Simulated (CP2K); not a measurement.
# CH5F2NSi (SMILES NC(F)(F)[SiH3]) at PM3

Aim: the vertical ionisation energy of CH5F2NSi at PM3, from 2 runs. 

The calculation is run with CP2K 2026.2.

3 further runs of the same task are left out: 3 set aside as unsound or not needed.

### 1 The molecule

CH5F2NSi: 10 atoms, total charge 0, spin state singlet. As SMILES, `NC(F)(F)[SiH3]`. The coordinates come from a GFN2-xTB relaxation. This is one conformer, not always the lowest.

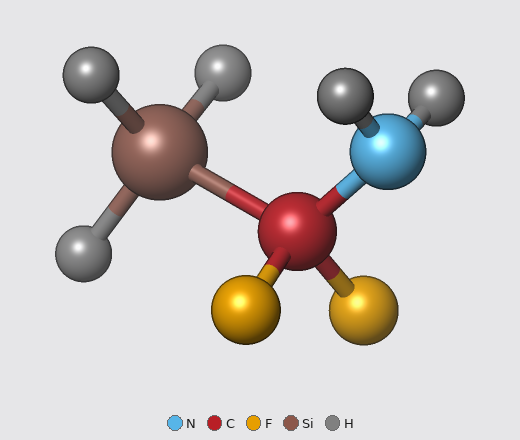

The structure, seen from a chosen angle (nitrogen blue, carbon red, fluorine amber, silicon brown, hydrogen grey).

### 2 Energy and forces at PM3

Contents of mol.inp:

```
&GLOBAL
    PROJECT mol
    RUN_TYPE ENERGY_FORCE
    PRINT_LEVEL MEDIUM
&END GLOBAL
&FORCE_EVAL
    METHOD QUICKSTEP
    &DFT
        &QS
            METHOD PM3
            EPS_DEFAULT 1.0E-10
            &SE
                &COULOMB
                    CUTOFF [angstrom] 50
                    RC_RANGE [angstrom] 0
                &END COULOMB
                &EXCHANGE
                    CUTOFF [angstrom] 50
                    RC_RANGE [angstrom] 0
                &END EXCHANGE
            &END SE
        &END QS
        &POISSON
            PERIODIC NONE
            POISSON_SOLVER ANALYTIC
        &END POISSON
        &SCF
            SCF_GUESS ATOMIC
            EPS_SCF 1.0E-06
            MAX_SCF 100
            ADDED_MOS 2
            &DIAGONALIZATION
                ALGORITHM STANDARD
            &END DIAGONALIZATION
            &MIXING
                METHOD DIRECT_P_MIXING
                ALPHA 0.4
            &END MIXING
        &END SCF
        &PRINT
            &MOMENTS
                PERIODIC F
                REFERENCE COM
                MAX_MOMENT 1
            &END MOMENTS
            &MO ON
                ENERGIES T
                OCCUPATION_NUMBERS T
                NDIGITS 6
                &EACH
                    QS_SCF 0
                &END EACH
                ADD_LAST NUMERIC
            &END MO
            &HIRSHFELD OFF
            &END HIRSHFELD
        &END PRINT
    &END DFT
    &SUBSYS
        &CELL
            ABC 11 10.6 12
            PERIODIC NONE
        &END CELL
        &COORD
            UNIT bohr
            N     -1.1152219     0.3390169    -2.8221359
            C     -0.3014491    -1.1527140    -0.7155070
            F     -2.2729815    -2.6969982    -0.0582225
            F      1.5428102    -2.7543703    -1.5750678
            Si     0.9288571     0.5623825     2.3084327
            H     -2.6117527     1.4277637    -2.3533893
            H      0.3139591     1.4125892    -3.4934989
            H     -1.1626351     2.1779661     3.1171410
            H      1.5913762    -1.3756828     4.1406356
            H      3.0870377     2.0600471     1.4516120
        &END COORD
        &TOPOLOGY
            &CENTER_COORDINATES
            &END CENTER_COORDINATES
        &END TOPOLOGY
    &END SUBSYS
    &PRINT
        &FORCES ON
        &END FORCES
    &END PRINT
&END FORCE_EVAL
```

Started as:

```
$ OMP_NUM_THREADS=1 cp2k.psmp -i mol.inp > mol.out 2>&1
```

Log:

```text
CP2K| version string:                                       CP2K version 2026.2
[...]
 GLOBAL| Method name                                                        CP2K
[...]
 GLOBAL| Run type                                                   ENERGY_FORCE
[...]
                             - Atoms:                                         10
[...]
                             - Spherical basis functions:                     25
[...]
 Number of electrons:                                                         32
[...]
     1 P_Mix/Diag. 0.40E+00    0.0     0.66042561       -42.5272519733 -4.25E+01
[...]
    16 DIIS/Diag.  0.20E-06    0.0     0.00000067       -48.1714443518 -8.81E-12
  *** SCF run converged in    16 steps ***
  Core-core repulsion energy [eV]:                           2392.12618165214917
  Core Hamiltonian energy [eV]:                             -2179.57168433704601
  Two-electron integral energy [eV]:                        -3046.73232099466759
  Electronic energy [eV]:                                   -3702.93784483438003
  Total energy [eV]:                                        -1310.81166318223086
  Atomic reference energy [eV]:                              1306.97879659198588
  Heat of formation [kcal/mol]:                               -88.38801034059777
[...]
 SE_DIPOLE| Moment [Debye]         -0.61359920      -3.11278220      -1.47264472
 SE_DIPOLE| Derivative [a.u.]       0.00000000       0.00000000       0.00000000
 ENERGY| Total FORCE_EVAL ( QS ) energy [hartree]            -48.171444351824874
 FORCES| Atomic forces [hartree/bohr]
 FORCES|   Atom     x               y               z               |f|
 FORCES|      1 -1.02428662E-02  2.46390086E-02 -2.67926578E-02   3.78132723E-02
 FORCES|      2  1.06506267E-02 -2.99045284E-02  2.78249330E-02   4.22130734E-02
 FORCES|      3  8.91018760E-03  1.29324593E-03 -1.07423974E-02   1.40165270E-02
 FORCES|      4 -1.39184658E-02  1.71716149E-03 -1.74395949E-03   1.41320108E-02
 FORCES|      5 -1.96352876E-03  5.90136507E-03 -5.03764422E-03   8.00371253E-03
 FORCES|      6  9.19177524E-03 -4.69255228E-03 -2.43365748E-03   1.06033706E-02
 FORCES|      7 -8.50604803E-03 -4.72163830E-03  4.55030335E-03   1.07402040E-02
 FORCES|      8 -3.09192888E-03  4.59337523E-03  5.28037051E-03   7.65123735E-03
 FORCES|      9  2.82576037E-03 -3.21574386E-03  7.37967866E-03   8.53144697E-03
 FORCES|     10  6.14448773E-03  4.39030653E-03  1.71503093E-03   7.74408496E-03
 FORCES| Sum    -2.77555756E-16 -1.52655666E-16  9.15933995E-16
 FORCES| Total atomic force                                       9.69162543E-16
[...]
```

Wall time 0.45 s (1 thread of Arm Neoverse N1, shared host); peak memory 0.14 GiB.

### 3 The doublet cation at the same level

Contents of job.inp:

```
&GLOBAL
  PROJECT job
  RUN_TYPE ENERGY_FORCE
  PRINT_LEVEL MEDIUM
&END GLOBAL

&FORCE_EVAL
  METHOD QUICKSTEP
  &DFT
    CHARGE 1
    MULTIPLICITY 2
    SPIN_POLARIZED T
    &QS
      METHOD PM3
      EPS_DEFAULT 1.0E-10
      &SE
        &COULOMB
          CUTOFF [angstrom] 50
          RC_RANGE [angstrom] 0
        &END COULOMB
        &EXCHANGE
          CUTOFF [angstrom] 50
          RC_RANGE [angstrom] 0
        &END EXCHANGE
      &END SE
    &END QS
    &POISSON
      PERIODIC NONE
      POISSON_SOLVER ANALYTIC
    &END POISSON
    &SCF
      SCF_GUESS ATOMIC
      EPS_SCF 1.0E-06
      MAX_SCF 150
      ADDED_MOS 2
      &DIAGONALIZATION
        ALGORITHM STANDARD
      &END DIAGONALIZATION
      &MIXING
        METHOD DIRECT_P_MIXING
        ALPHA 0.4
      &END MIXING
    &END SCF
    &PRINT
      &MOMENTS
        PERIODIC F
        REFERENCE COM
        MAX_MOMENT 1
      &END MOMENTS
      &MO ON
        ENERGIES T
        OCCUPATION_NUMBERS T
        NDIGITS 6
        &EACH
          QS_SCF 0
        &END EACH
        ADD_LAST NUMERIC
      &END MO
      &HIRSHFELD OFF
      &END HIRSHFELD
    &END PRINT
  &END DFT
  &SUBSYS
    &CELL
      ABC 11 10.6 12
      PERIODIC NONE
    &END CELL
    &COORD
      UNIT bohr
      N     -1.1152219     0.3390169    -2.8221359
      C     -0.3014491    -1.1527140    -0.7155070
      F     -2.2729815    -2.6969982    -0.0582225
      F      1.5428102    -2.7543703    -1.5750678
      Si     0.9288571     0.5623825     2.3084327
      H     -2.6117527     1.4277637    -2.3533893
      H      0.3139591     1.4125892    -3.4934989
      H     -1.1626351     2.1779661     3.1171410
      H      1.5913762    -1.3756828     4.1406356
      H      3.0870377     2.0600471     1.4516120
    &END COORD
    &TOPOLOGY
      &CENTER_COORDINATES
      &END CENTER_COORDINATES
    &END TOPOLOGY
  &END SUBSYS
  &PRINT
    &FORCES ON
    &END FORCES
  &END PRINT
&END FORCE_EVAL
```

Started as:

```
$ OMP_NUM_THREADS=1 cp2k.psmp -i job.inp -o job.out
```

Log:

```text
CP2K| version string:                                       CP2K version 2026.2
[...]
 GLOBAL| Method name                                                        CP2K
[...]
 GLOBAL| Run type                                                   ENERGY_FORCE
[...]
                             - Atoms:                                         10
[...]
                             - Spherical basis functions:                     25
[...]
 Number of electrons:                                                         16
[...]
     1 P_Mix/Diag. 0.40E+00    0.0     0.33426678       -42.0407593189 -4.20E+01
[...]
    20 DIIS/Diag.  0.25E-06    0.0     0.00000059       -47.8373051986 -4.35E-12
  *** SCF run converged in    20 steps ***
  Core-core repulsion energy [eV]:                           2392.12618165214917
  Core Hamiltonian energy [eV]:                             -2134.34357447978300
  Two-electron integral energy [eV]:                        -3119.00376319037878
  Electronic energy [eV]:                                   -3693.84545607497239
  Total energy [eV]:                                        -1301.71927442282345
  Atomic reference energy [eV]:                              1306.97879659198588
  Heat of formation [kcal/mol]:                               121.28747216448973
[...]
 SE_DIPOLE| Moment [Debye]          0.94673117      -5.20172625       2.55492328
 SE_DIPOLE| Derivative [a.u.]       0.00000000       0.00000000       0.00000000
 ENERGY| Total FORCE_EVAL ( QS ) energy [hartree]            -47.837305198619532
 FORCES| Atomic forces [hartree/bohr]
 FORCES|   Atom     x               y               z               |f|
 FORCES|      1  1.04668129E-02  6.59742649E-02  2.57356867E-02   7.15854969E-02
 FORCES|      2 -5.05659324E-03 -7.08736319E-02 -1.07675738E-02   7.18650227E-02
 FORCES|      3  1.67331889E-02  7.75457009E-03 -6.34350072E-03   1.95031528E-02
 FORCES|      4 -1.63441876E-02  8.34205983E-03  6.86824173E-03   1.95932431E-02
 FORCES|      5  6.53157038E-03  2.22258491E-02  1.56613107E-02   2.79629475E-02
 FORCES|      6 -1.63527512E-03 -1.53788683E-02 -1.79753349E-02   2.37127894E-02
 FORCES|      7 -1.11462099E-02 -1.55408288E-02 -1.43038473E-02   2.38821147E-02
 FORCES|      8 -4.47117424E-03  2.07664017E-03  8.19750945E-04   4.99758192E-03
 FORCES|      9  9.22391578E-04 -6.47223484E-03  2.77558838E-03   7.10243064E-03
 FORCES|     10  3.99947637E-03  1.89217970E-03 -2.47032175E-03   5.06741007E-03
 FORCES| Sum    -1.05471187E-15 -8.18789481E-16 -9.15933995E-16
 FORCES| Total atomic force                                       1.61918758E-15
[...]
```

Wall time 0.48 s (1 thread of Arm Neoverse N1, shared host); peak memory 0.14 GiB.

### 4 Summary of results

Level: PM3.

| quantity | value |
| --- | --- |
| singlet CH5F2NSi: total energy | -48.17144 Eh |
| singlet CH5F2NSi: dipole moment | 3.50 D |
| singlet CH5F2NSi: HOMO energy | -9.58 eV |
| singlet CH5F2NSi: LUMO energy | -0.51 eV |
| singlet CH5F2NSi: HOMO–LUMO gap | 9.06 eV |
| singlet CH5F2NSi: heat of formation at this unrelaxed shape | -88.4 kcal/mol |
| singlet CH5F2NSi: largest force on an atom | 2.171 eV/Å |
| doublet cation: total energy | -47.83731 Eh |
| doublet cation: HOMO energy (highest over α and β) | -16.30 eV |
| doublet cation: LUMO energy (lowest over α and β) | -8.64 eV |
| doublet cation: heat of formation at this unrelaxed shape | 121.3 kcal/mol |
| doublet cation: largest force on an atom | 3.695 eV/Å |
| vertical ionisation energy (to the doublet cation) | 9.092 eV |

The vertical ionisation energy comes to 9.09 eV (210 kcal/mol). The largest force (singlet CH5F2NSi) is 2.17 eV/Å: the shape isn't a stationary point for this species at this level.
